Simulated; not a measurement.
**NaTiPt3: from a guess to a relaxed structure**

The task: take a trial cell of NaTiPt3 to zero force and stress.

Computed with an electronic-structure code (DFT PBE, scalar-relativistic, plane waves, PAW, unless a step's input says otherwise).

1 further run of the same task is left out (it didn't finish).

### 1 The starting structure

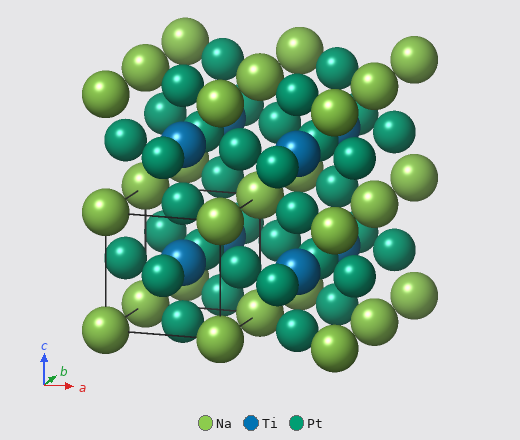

Start, viewed slightly off an axis; sodium green, titanium blue, platinum teal. 2×2×2 cells are drawn. Atoms on the faces are drawn again on the opposite ones.

Structure file:

```cif
data_structure
_symmetry_space_group_name_H-M 'Pm-3m'
_symmetry_Int_Tables_number 221
_cell_length_a 4.3097
_cell_length_b 4.3097
_cell_length_c 4.3097
_cell_angle_alpha 90.000
_cell_angle_beta 90.000
_cell_angle_gamma 90.000
_cell_volume 80.05
loop_
_atom_site_label
_atom_site_type_symbol
_atom_site_symmetry_multiplicity
_atom_site_Wyckoff_symbol
_atom_site_fract_x
_atom_site_fract_y
_atom_site_fract_z
_atom_site_occupancy
Na1 Na 1 a 0.00000 0.00000 0.00000 1
Ti1 Ti 1 b 0.50000 0.50000 0.50000 1
Pt1 Pt 3 c 0.00000 0.50000 0.50000 1
```

A structure generator made this guess: species swapped into a database cell of GdBRh3 (Pm-3m, No. 221), with Na on the Gd sites, Ti on the B sites and Pt on the Rh sites. The dimensions are guesses.

### 2 The guess as it stands, on a coarse mesh

input.yaml

```yaml
crystal:
  lattice:
    - [4.30969833, 0.0, 0.0]
    - [0.0, 4.30969833, 0.0]
    - [0.0, 0.0, 4.30969833]
  atoms:
    - { symbol: Na, position: [0.0, 0.0, 0.0] }
    - { symbol: Ti, position: [0.5, 0.5, 0.5] }
    - { symbol: Pt, position: [0.0, 0.5, 0.5] }
    - { symbol: Pt, position: [0.5, 0.0, 0.5] }
    - { symbol: Pt, position: [0.5, 0.5, 0.0] }
basis:
  ecutwfc: 420
kpoints:
  mp_grid: { grid: [4, 4, 4] }
hamiltonian:
  xc: pbe
scf:
  occupations: { method: gaussian, width: 0.1 }
  lower_state_search: "off"
output:
  forces: true
  stress: true
  eigenvalues: true
```

Started as:

```sh
$ dft run input.yaml --threads 1 --pin off --max-ram 2048MiB --backend cpu --events-out ev --progress --plain --runs-dir out
```

Output (excerpt; [...] marks lines left out):

```text
[...]
SCF converged after 7 iterations
Free energy (F): -41550.645667 eV
[...]
E sigma→0 (E₀):  -41550.631833 eV
Entropy (-TS):   -0.027669 eV (-5.534 meV/atom)
Fermi energy:    17.235246 eV
[...]
--- Forces (eV/Å), atoms counted from 1 ---
  atom   1  Na    -0.00000000    -0.00000000     0.00000000
  atom   2  Ti     0.00000000    -0.00000000    -0.00000000
  atom   3  Pt     0.00000000     0.00000000    -0.00000000
  atom   4  Pt     0.00000000    -0.00000000     0.00000000
  atom   5  Pt     0.00000000    -0.00000000    -0.00000000
[...]
--- Stress (GPa, compression-positive) ---
       51.065911      -0.000000       0.000000
       -0.000000      51.065911       0.000000
        0.000000       0.000000      51.065911
  P = ⅓ Tr σ = 51.0659 GPa (510.659 kbar)
--- Band table (eV; the first three rows and the last of 10) ---
[...]
```

It took 1.8 s on 1 thread of Arm Neoverse V2, shared host; peak memory 0.34 GiB.

Read-out: pressure 51.1 GPa, largest force 0.00 eV/Å, gap on this mesh none (metal). A guess like this is first relaxed loosely on the coarse mesh.

### 3 Coarse relaxation

input.yaml: that of step 2 with these lines changed.

```diff
@@ -24 +24,6 @@
   eigenvalues: true
+relax:
+  adjacent_minimum: "off"
+  f_tol: 0.04
+  max_steps: 70
+  cell: { stress_tol: 0.4 }
```

Started as:

```sh
$ dft run input.yaml --threads 1 --pin off --max-ram 2048MiB --backend cpu --events-out ev --progress --plain --runs-dir out
```

Output:

```text
Warning: RAYON_NUM_THREADS=1 ignored (pool sized by the plan → 1); use --threads N
Engine: dft, aarch64-unknown-linux-gnu
Pseudopotentials: kind: paw
Pseudopotential: Na, paw, valence charge 9, recommended cutoff 420 eV (normal), Na.paw
Pseudopotential: Ti, paw, valence charge 12, recommended cutoff 420 eV (normal), Ti.paw
Pseudopotential: Pt, paw, valence charge 18, recommended cutoff 420 eV (normal), Pt.paw
Functional definition: PBE
  parameter kappa = 0.804
  parameter beta = 0.06672455060314922
  exchange = pbe_x(kappa = kappa, mu = beta*pi^2/3)
  correlation = pbe_c(beta = beta)
Crystal: 5 atoms, lattice volume = 80.046 Å³
Basis set: ecut = 420 eV, 1551 PW (Γ), exchange–correlation on 60×60×60 points (8 copies of the dense FFT grid, shifted against one another)
Bands: 45, of which v1, the nominal top of the filled ones, is band 38 counted from 1 (37 counted from 0)
Symmetry: 48 space group operations
Space group: Pm-3m (ITA 221), of the structure as read, at distance tolerance 4.3e-5 Å
k-points: 10 of 64
Non-local potential: Na, projectors of the file, l = 0: 3, l = 1: 2, l = 2: 1
Non-local potential: Ti, projectors of the file, l = 0: 3, l = 1: 2, l = 2: 3, l = 3: 1
Non-local potential: Pt, projectors of the file, l = 0: 3, l = 1: 2, l = 2: 2, l = 3: 1
PAW form: soft (Blöchl's): semilocal exchange-correlation on the pseudo side does not see the compensation charge
PAW one-centre angular grid: Na, 110 points (default); XC on 64 Gauss nodes
PAW one-centre angular grid: Ti, 590 points (default); XC on 64 Gauss nodes
PAW one-centre angular grid: Pt, 590 points (default); XC on 64 Gauss nodes
Initial density: superposition of atomic densities (neutral atoms: chi_scale 0, normalization atom), corrected by the library's trained network
Initial wavefunctions: pseudopotential atomic-orbital guess
Functional: x = pbe(κ = 0.804, μ = 0.2195149727645171), c = pbe(β = 0.06672455060314922)
SCF iter   1: F=—  HF=-41550.686849 eV  |F-HF|=—  |Δ(HF+E_count)|=         —  Δρ=1.67e-2  dr2=3.86e-1  ethr=1.77e-3  ⟨swp⟩=5.5  Hψ=1527  notcnv=0
preconditioner: auto → Resta (q_TF=auto, 2.699 Å⁻¹)  ε∞=9.0  [insulator: Δε(μ)=0.189 eV  Ē_g=9.410 eV  σ=0.100 eV  W_gap=0.61  n_scr=26 (ndim 8)  ℏωp=26.6 eV  f_vac=0.000  D(μ)=4.76/eV (n_scr^D=56)  ε∞_Penn≈9.0]
SCF iter   2: F=—  HF=-41550.663294 eV  |F-HF|=—  |Δ(HF+E_count)|=   2.36e-2  Δρ=9.59e-3  dr2=1.43e-1  ethr=5.14e-4  ⟨swp⟩=1.1  Hψ=532  notcnv=0  defer=1
SCF iter   3: F=—  HF=-41550.646019 eV  |F-HF|=—  |Δ(HF+E_count)|=   1.73e-2  Δρ=1.62e-3  dr2=3.58e-3  ethr=1.91e-4  ⟨swp⟩=2.0  Hψ=487  notcnv=0  defer=1
SCF iter   4: F=—  HF=-41550.645632 eV  |F-HF|=—  |Δ(HF+E_count)|=   3.87e-4  Δρ=3.80e-4  dr2=8.70e-5  ethr=4.78e-6  ⟨swp⟩=2.2  Hψ=630  notcnv=0  defer=1
SCF iter   5: F=—  HF=-41550.645672 eV  |F-HF|=—  |Δ(HF+E_count)|=   4.05e-5  Δρ=1.26e-4  dr2=1.95e-5  ethr=1.16e-7  ⟨swp⟩=2.8  Hψ=814  notcnv=0  defer=6
SCF iter   6: F=—  HF=-41550.645668 eV  |F-HF|=—  |Δ(HF+E_count)|=   3.87e-6  Δρ=3.93e-5  dr2=2.48e-6  ethr=2.60e-8  ⟨swp⟩=2.0  Hψ=489  notcnv=0  defer=6
SCF iter   7: F=-41550.645667 eV  HF=-41550.645667 eV  |F-HF|=5.31e-8  |Δ(HF+E_count)|=   9.16e-7  Δρ=1.25e-5  dr2=7.83e-8  ethr=1.33e-10  ⟨swp⟩=7.2  Hψ=2026  notcnv=0
SCF 1 converged in 7 iterations: F = -41550.645667 eV  dr2 = 7.83e-8
relax step   1: F+E_penalty+E_count = -41550.64566729 eV  Δ(F+E_penalty+E_count) = +0.000e0 eV  max|allowed force component| = 2.130e-28 eV/Å  Δτ_max = 0.0000 Å  P = +51.066 GPa  Ω = 80.046 Å³  (7 SCF iters, dr2 threshold 1.00e-7 eV, accepted)
Crystal: 5 atoms, lattice volume = 92.333 Å³
Basis set: ecut = 420 eV, 1839 PW (Γ), exchange–correlation on 60×60×60 points (8 copies of the dense FFT grid, shifted against one another)
Initial density: handed on by an earlier stage of this run
Initial wavefunctions: those handed on with the density
iter 1 solved again at ethr=2.10e-3 eV; its pass at ethr=3.10e-3 eV (dr2=1.58e0 eV) is discarded
SCF iter   1: F=—  HF=-41553.465982 eV  |F-HF|=—  |Δ(HF+E_count)|=         —  Δρ=3.14e-2  dr2=1.58e0  ethr=2.10e-3  ⟨swp⟩=1.0  Hψ=2279  notcnv=0
preconditioner: auto → Kerker (q_TF=auto, 2.635 Å⁻¹)  [metal: Δε(μ)=0.030 eV  Ē_g=8.961 eV  σ=0.100 eV  W_gap=0.17  n_scr=26 (ndim 8)  ℏωp=24.7 eV  f_vac=0.002  D(μ)=4.47/eV (n_scr^D=32)]
SCF iter   2: F=—  HF=-41553.299138 eV  |F-HF|=—  |Δ(HF+E_count)|=   1.67e-1  Δρ=1.80e-2  dr2=5.71e-1  ethr=2.10e-3  ⟨swp⟩=2.1  Hψ=566  notcnv=0
preconditioner: auto → Resta (q_TF=auto, 2.635 Å⁻¹)  ε∞=8.8  [insulator: Δε(μ)=0.124 eV  Ē_g=8.838 eV  σ=0.100 eV  W_gap=0.53  n_scr=26 (ndim 8)  ℏωp=24.7 eV  f_vac=0.002  D(μ)=4.40/eV (n_scr^D=32)  ε∞_Penn≈8.8]
SCF iter   3: F=—  HF=-41553.203522 eV  |F-HF|=—  |Δ(HF+E_count)|=   9.56e-2  Δρ=1.93e-3  dr2=2.17e-3  ethr=7.62e-4  ⟨swp⟩=2.3  Hψ=682  notcnv=0
SCF iter   4: F=—  HF=-41553.203620 eV  |F-HF|=—  |Δ(HF+E_count)|=   9.79e-5  Δρ=5.10e-4  dr2=3.44e-4  ethr=2.90e-6  ⟨swp⟩=2.0  Hψ=927  notcnv=0  defer=1
SCF iter   5: F=—  HF=-41553.203878 eV  |F-HF|=—  |Δ(HF+E_count)|=   2.58e-4  Δρ=1.50e-4  dr2=2.85e-5  ethr=4.58e-7  ⟨swp⟩=2.0  Hψ=588  notcnv=0  defer=1
SCF iter   6: F=—  HF=-41553.203870 eV  |F-HF|=—  |Δ(HF+E_count)|=   7.97e-6  Δρ=5.74e-5  dr2=4.73e-6  ethr=3.79e-8  ⟨swp⟩=2.0  Hψ=602  notcnv=0  defer=1
SCF iter   7: F=—  HF=-41553.203869 eV  |F-HF|=—  |Δ(HF+E_count)|=   5.10e-7  Δρ=2.64e-5  dr2=8.95e-7  ethr=6.30e-9  ⟨swp⟩=2.0  Hψ=569  notcnv=0  defer=1
SCF iter   8: F=-41553.203869 eV  HF=-41553.203869 eV  |F-HF|=8.65e-8  |Δ(HF+E_count)|=   1.01e-7  Δρ=7.82e-6  dr2=9.89e-8  ethr=6.67e-10  ⟨swp⟩=7.5  Hψ=1691  notcnv=0
SCF 2 converged in 8 iterations: F = -41553.203869 eV  dr2 = 9.89e-8
relax step   2: F+E_penalty+E_count = -41553.20386928 eV  Δ(F+E_penalty+E_count) = -2.558e0 eV  max|allowed force component| = 7.857e-29 eV/Å  Δτ_max = 0.0000 Å  P = +19.338 GPa  Ω = 92.333 Å³  energy of the carried Pulay correction = -5.643e-3 eV  (8 SCF iters, dr2 threshold 5.00e-7 eV, accepted)
Crystal: 5 atoms, lattice volume = 101.833 Å³
Basis set: ecut = 420 eV, 1935 PW (Γ), exchange–correlation on 60×60×60 points (8 copies of the dense FFT grid, shifted against one another)
iter 1 solved again at ethr=9.70e-4 eV; its pass at ethr=3.10e-3 eV (dr2=7.27e-1 eV) is discarded
SCF iter   1: F=—  HF=-41554.019813 eV  |F-HF|=—  |Δ(HF+E_count)|=         —  Δρ=2.01e-2  dr2=7.38e-1  ethr=9.70e-4  ⟨swp⟩=1.0  Hψ=1903  notcnv=0
preconditioner: auto → Resta (q_TF=auto, 2.593 Å⁻¹)  ε∞=9.0  [insulator: Δε(μ)=0.220 eV  Ē_g=8.323 eV  σ=0.100 eV  W_gap=0.55  n_scr=26 (ndim 8)  ℏωp=23.6 eV  f_vac=0.008  D(μ)=4.13/eV (n_scr^D=32)  ε∞_Penn≈9.0]
SCF iter   2: F=—  HF=-41553.942816 eV  |F-HF|=—  |Δ(HF+E_count)|=   7.70e-2  Δρ=1.09e-2  dr2=2.33e-1  ethr=9.70e-4  ⟨swp⟩=2.0  Hψ=561  notcnv=0
SCF iter   3: F=—  HF=-41553.908355 eV  |F-HF|=—  |Δ(HF+E_count)|=   3.45e-2  Δρ=1.19e-3  dr2=1.05e-3  ethr=3.11e-4  ⟨swp⟩=2.1  Hψ=674  notcnv=0
SCF iter   4: F=—  HF=-41553.908284 eV  |F-HF|=—  |Δ(HF+E_count)|=   7.14e-5  Δρ=3.81e-4  dr2=2.33e-4  ethr=1.39e-6  ⟨swp⟩=2.3  Hψ=814  notcnv=0  defer=1
SCF iter   5: F=—  HF=-41553.908858 eV  |F-HF|=—  |Δ(HF+E_count)|=   5.74e-4  Δρ=1.22e-4  dr2=4.05e-5  ethr=3.11e-7  ⟨swp⟩=2.0  Hψ=555  notcnv=0  defer=1
SCF iter   6: F=—  HF=-41553.908842 eV  |F-HF|=—  |Δ(HF+E_count)|=   1.66e-5  Δρ=6.73e-5  dr2=1.01e-5  ethr=5.40e-8  ⟨swp⟩=2.0  Hψ=668  notcnv=0  defer=1
SCF iter   7: F=—  HF=-41553.908840 eV  |F-HF|=—  |Δ(HF+E_count)|=   1.54e-6  Δρ=2.86e-5  dr2=1.35e-6  ethr=1.35e-8  ⟨swp⟩=2.0  Hψ=557  notcnv=0  defer=1
SCF iter   8: F=-41553.908840 eV  HF=-41553.908840 eV  |F-HF|=1.39e-8  |Δ(HF+E_count)|=   1.50e-7  Δρ=4.06e-6  dr2=2.16e-8  ethr=6.67e-10  ⟨swp⟩=6.5  Hψ=1616  notcnv=0
SCF 3 converged in 8 iterations: F = -41553.908840 eV  dr2 = 2.16e-8
relax step   3: F+E_penalty+E_count = -41553.90884008 eV  Δ(F+E_penalty+E_count) = -7.050e-1 eV  max|allowed force component| = 3.581e-29 eV/Å  Δτ_max = 0.0000 Å  P = +5.639 GPa  Ω = 101.833 Å³  energy of the carried Pulay correction = -9.488e-3 eV  (8 SCF iters, dr2 threshold 5.00e-7 eV, accepted)
[... 11 lines left out ...]
relax step   4: F+E_penalty+E_count = -41553.99809572 eV  Δ(F+E_penalty+E_count) = -8.926e-2 eV  max|allowed force component| = 2.840e-29 eV/Å  Δτ_max = 0.0000 Å  P = +0.985 GPa  Ω = 106.332 Å³  energy of the carried Pulay correction = -1.117e-2 eV  (6 SCF iters, dr2 threshold 5.00e-7 eV, accepted)
[... 9 lines left out ...]
relax step   5: F+E_penalty+E_count = -41554.00095802 eV  Δ(F+E_penalty+E_count) = -2.862e-3 eV  max|allowed force component| = 5.501e-29 eV/Å  Δτ_max = 0.0000 Å  P = -0.027 GPa  Ω = 107.430 Å³  energy of the carried Pulay correction = -1.157e-2 eV  (5 SCF iters, dr2 threshold 5.00e-7 eV, accepted)
[... 12 lines left out ...]
relax step   6: F+E_penalty+E_count = -41554.04176653 eV  Δ(F+E_penalty+E_count) = -4.081e-2 eV  max|allowed force component| = 9.729e-29 eV/Å  Δτ_max = 0.0000 Å  P = +0.842 GPa  Ω = 107.430 Å³  stress off target by 8.42e-1 GPa  SCF on the basis re-selected at this cell (its energy is not comparable with the rows above)  (7 SCF iters)
[... 10 lines left out ...]
relax step   7: F+E_penalty+E_count = -41554.04433833 eV  Δ(F+E_penalty+E_count) = -2.572e-3 eV  max|allowed force component| = 2.168e-29 eV/Å  Δτ_max = 0.0000 Å  P = +0.131 GPa  Ω = 108.355 Å³  energy of the carried Pulay correction = -2.226e-4 eV  (5 SCF iters, dr2 threshold 5.00e-7 eV, accepted)
iter 1 solved again at ethr=5.12e-7 eV; its pass at ethr=3.10e-3 eV (dr2=3.84e-4 eV) is discarded
SCF iter   1: F=—  HF=-41554.044446 eV  |F-HF|=—  |Δ(HF+E_count)|=         —  Δρ=7.89e-5  dr2=2.42e-7  ethr=5.12e-7  ⟨swp⟩=3.0  Hψ=2500  notcnv=0
eigensolver tolerance schedule: the retry pair's looser diagonalisation over-reported the residual by 1584.30 of it (diagonalisation noise at 0.35 of the residual, at the tolerance the schedule requests for it); recorded, not acted on — ethr = c·dr2/N_el stays at c = 1.0e-1
preconditioner: auto → LDOS  [insulator: Δε(μ)=0.185 eV  Ē_g=7.853 eV  σ=0.100 eV  W_gap=0.57  n_scr=26 (ndim 8)  ℏωp=22.8 eV  f_vac=0.018  D(μ)=4.53/eV (n_scr^D=32)  ε∞_Penn≈9.5  β→1.0]
SCF iter   2: F=—  HF=-41554.044563 eV  |F-HF|=—  |Δ(HF+E_count)|=   1.17e-4  Δρ=6.22e-6  dr2=2.57e-8  ethr=3.23e-10  ⟨swp⟩=2.4  Hψ=838  notcnv=0
SCF iter   3: F=—  HF=-41554.044563 eV  |F-HF|=—  |Δ(HF+E_count)|=   1.73e-9  Δρ=2.55e-6  dr2=3.55e-9  ethr=4.27e-12  ⟨swp⟩=5.7  Hψ=1674  notcnv=0
SCF iter   4: F=-41554.044563 eV  HF=-41554.044563 eV  |F-HF|=3.27e-10  |Δ(HF+E_count)|=  9.09e-10  Δρ=7.15e-7  dr2=6.55e-10  ethr=4.27e-12  ⟨swp⟩=4.0  Hψ=1435  notcnv=0
SCF 8 converged in 4 iterations: F = -41554.044563 eV  dr2 = 6.55e-10
relax step   8: F+E_penalty+E_count = -41554.04456273 eV  Δ(F+E_penalty+E_count) = -2.244e-4 eV  max|allowed force component| = 2.009e-29 eV/Å  Δτ_max = 0.0000 Å  P = +0.125 GPa  Ω = 108.355 Å³  stress off target by 1.25e-1 GPa  SCF on the basis re-selected at this cell (its energy is not comparable with the rows above)  (4 SCF iters)
basis re-selected at this cell: Δ(F+E_penalty+E_count) = -2.244e-4 eV, ΔP = -0.006 GPa vs the last step (what re-selecting the basis moved, of the pressure what is left beyond the Pulay correction that the steps carried, after the strain that the cell walked since its last selection, with what the two solves' SCF thresholds leave and, on support functions, any second-order correction that the steps lacked; it is no measure of the basis error at this ecutwfc). This SCF's stress stands 1.25e-1 GPa from its target on what of the cell is left free (relax.cell.stress_tol is 4.00e-1 GPa) and its largest allowed force component is 2.01e-29 eV/Å (relax.f_tol is 4.00e-2 eV/Å): within both
SCF converged after 4 iterations
Free energy (F): -41554.044563 eV
Harris-Foulkes:  -41554.044563 eV  (|F-HF|=3.27e-10)
Internal energy: -41554.021925 eV  (E = F + TS)
E sigma→0 (E₀):  -41554.033244 eV
Entropy (-TS):   -0.022638 eV (-4.528 meV/atom)
Fermi energy:    11.190244 eV
--- Per-component energies (eV) ---
  E_band       = -1336.339277
  E_kinetic    = 2312.825971
  E_local      = -9492.765086  (includes V_loc(G=0)·N_el)
  E_nonlocal   = 727.154549
  E_hartree    = 3638.911187
  E_xc         = -919.602019
  E_vxc        = -1077.069871  (∫ρ·V_xc dr)
  E_paw        = -29676.834220  (= ΣΔE_a)
  E_vpaw       = -1084.306341  (= ΣTr[D̂ρ^β])
  E_aug_tail   = 0.000701  (compensation charges beyond the density's cutoff)
  E_ewald      = -8143.713008
  E_smearing   = -0.022638  (= −TS)
  E_closure    = 0.000000  (closes the sum)
  Σ components = -41554.044563   (vs F -41554.044563, Δ=0.00e0)
--- Forces (eV/Å), atoms counted from 1 ---
  atom   1  Na     0.00000000     0.00000000     0.00000000
  atom   2  Ti    -0.00000000     0.00000000    -0.00000000
  atom   3  Pt     0.00000000     0.00000000     0.00000000
  atom   4  Pt    -0.00000000     0.00000000    -0.00000000
  atom   5  Pt    -0.00000000     0.00000000     0.00000000
  max |Σ_I F_I| component: 5.73e-29 eV/Å
--- Stress (GPa, compression-positive) ---
        0.125487       0.000000      -0.000000
        0.000000       0.125487       0.000000
       -0.000000       0.000000       0.125487
  P = ⅓ Tr σ = 0.1255 GPa (1.255 kbar)
--- Band table (eV; the first three rows and the last of 10) ---
  k-point 0: bands = ["-86.5542", "-86.5524", "-86.5524", "-46.1661", "-41.2878", "-41.2878", "-41.2878", "-40.5882", "-40.5882", "-40.5882", "-40.5846", "-40.5846", "-40.5846", "-39.9767", "-22.4498", "-22.4498", "-22.4498", "-11.8933", "-11.8933", "-11.8933", "4.6475", "6.4494", "6.4494", "6.4525", "6.4525", "6.4525", "7.3609", "8.2854", "8.2854", "9.5068", "9.5068", "9.5068", "9.9651", "9.9651", "9.9651", "10.4219", "12.1728", "12.1728", "12.8310", "12.8310", "12.8310", "13.9834", "13.9834", "13.9834", "17.8004"]
  k-point 1: bands = ["-86.5540", "-86.5527", "-86.5524", "-46.1739", "-41.2876", "-41.2876", "-41.2709", "-40.5886", "-40.5877", "-40.5877", "-40.5851", "-40.5851", "-40.5846", "-39.9766", "-22.4898", "-22.4508", "-22.4508", "-11.8942", "-11.8933", "-11.8933", "5.0390", "6.4762", "6.4912", "6.7893", "6.7893", "6.8922", "7.6397", "8.2812", "8.5629", "9.2238", "9.2238", "9.4367", "9.5215", "9.5215", "9.9654", "10.1834", "10.3723", "12.0747", "12.9405", "13.1604", "13.1604", "13.9745", "14.2292", "14.2292", "17.1553"]
  k-point 2: bands = ["-86.5536", "-86.5530", "-86.5524", "-46.1818", "-41.2875", "-41.2875", "-41.2540", "-40.5890", "-40.5866", "-40.5866", "-40.5864", "-40.5864", "-40.5847", "-39.9765", "-22.5296", "-22.4518", "-22.4518", "-11.8951", "-11.8933", "-11.8933", "5.4426", "6.5013", "6.5316", "7.3891", "7.3891", "7.8076", "7.8470", "8.3781", "8.3781", "8.4429", "8.9726", "9.0504", "9.3652", "9.4689", "9.4689", "9.7228", "9.9658", "11.9367", "11.9836", "13.2016", "13.2016", "13.9660", "14.8871", "14.8871", "16.6937"]
  k-point 9: bands = ["-86.5530", "-86.5530", "-86.5530", "-46.2129", "-41.2640", "-41.2640", "-41.2342", "-40.5999", "-40.5999", "-40.5999", "-40.5735", "-40.5735", "-40.5735", "-39.9766", "-22.5335", "-22.5335", "-22.5335", "-11.8944", "-11.8944", "-11.8944", "6.9123", "6.9123", "6.9123", "8.1253", "8.5184", "8.5184", "8.5184", "8.7246", "8.7246", "8.7246", "9.8165", "9.8165", "10.1275", "10.1275", "10.1275", "10.2144", "10.2144", "10.2144", "10.7204", "11.3148", "11.3148", "11.8626", "11.8626", "11.8626", "14.1049"]
--- Relaxed structure (6 steps of the walk, 6 accepted, 2 SCFs on fresh bases) ---
  F+E_penalty+E_count = -41554.04456273 eV   max|allowed force component| = 2.009e-29 eV/Å   (the final SCF, on the basis selected at the relaxed cell)
  cell:  # Å, volume = 108.3553 Å³
    - [4.767419860893371, -1.598923089246486e-33, 5.135813185032629e-34]
    - [-2.6260857262530118e-33, 4.767419860893371, 2.5679065925163146e-33]
    - [0.0, 2.5679065925163146e-33, 4.767419860893371]
  atoms:
    - { symbol: Na, position: [1.1879633739503073e-34, 3.686782884725961e-35, 3.5378219600645473e-35] }
    - { symbol: Ti, position: [0.5, 0.5, 0.5] }
    - { symbol: Pt, position: [-1.6422941940993846e-34, 0.5, 0.5] }
    - { symbol: Pt, position: [0.5, -5.250872593377274e-35, 0.5] }
    - { symbol: Pt, position: [0.5, 0.5, 5.586034673757991e-36] }
```

It took 18 s on 1 thread of Arm Neoverse V2, shared host; peak memory 0.39 GiB.

The steps of the relaxation:

```csv
step,E - E(step 1) (eV/cell),largest force component (eV/Å),pressure (GPa),volume (Å³)
1,0.0000,0.0000,51.07,80.05
2,-2.5582,0.0000,19.34,92.33
3,-3.2632,0.0000,5.64,101.83
4,-3.3524,0.0000,0.98,106.33
5,-3.3553,0.0000,-0.03,107.43
6,-3.3961,0.0000,0.84,107.43
7,-3.3987,0.0000,0.13,108.36
8,-3.3989,0.0000,0.13,108.36
```

Step 1 is the start. Steps 6, 8 each repeat the geometry before them on a plane-wave basis chosen anew, so the energy can jump there without any move.

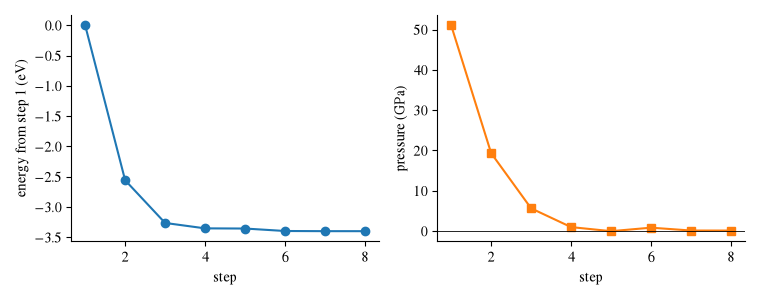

Energy and pressure along the relaxation.

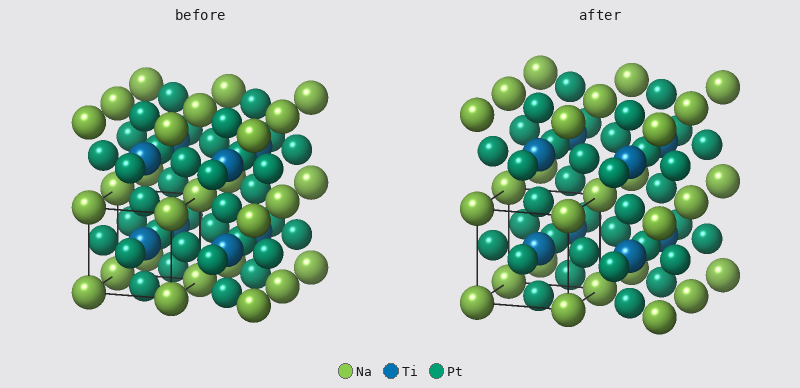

The structure before (left) and after (right) the relaxation, drawn at the same scale.

|  | before | after | change |
| --- | --- | --- | --- |
| a (Å) | 4.310 | 4.767 | +10.6 % |
| b (Å) | 4.310 | 4.767 | +10.6 % |
| c (Å) | 4.310 | 4.767 | +10.6 % |
| volume (Å³/atom) | 16.01 | 21.67 | +35.4 % |
| shortest distance (Å) | 2.155 | 2.384 | +10.6 % |
| space group (0.01 Å) | Pm-3m | Pm-3m | same |

Forces and stress were held to the start's 48 operations: a distortion of lower symmetry was not tested.

(Continued in part 2 of 2.)
